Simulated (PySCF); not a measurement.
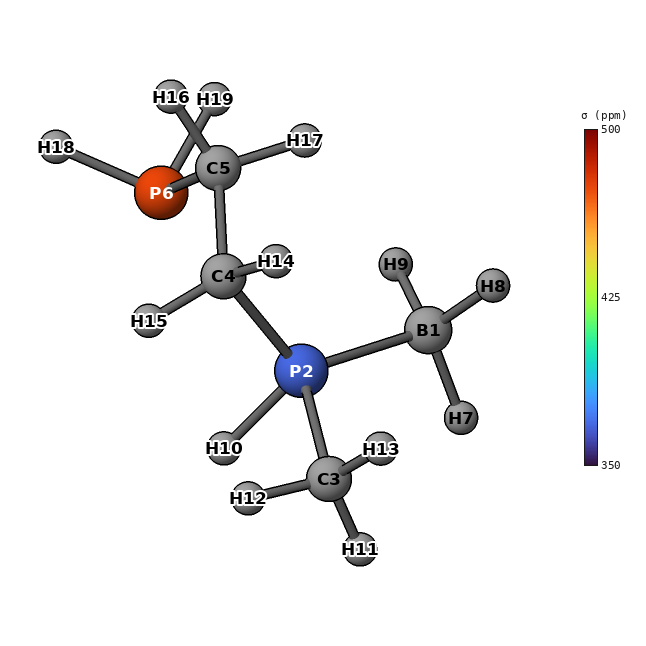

Atoms are coloured by their isotropic NMR shieldings (P only, the others grey). Geometry: a frame of a GFN2-xTB molecular-dynamics simulation, not a minimum. Method: GIAO PBE0/pcSseg-1 NMR shielding, non-relativistic, gas phase (PySCF 2.14.0).

Give the isotropic NMR shieldings of the P atoms atom by atom.

```json
{"atom": "P2", "σ (ppm)": "367.6"}
{"atom": "P6", "σ (ppm)": "474.9"}
```

The PBE0/pcSseg-1 NMR shielding run behind this (19 atoms in its input) took 76 s (wall time) on one thread (processor not recorded).
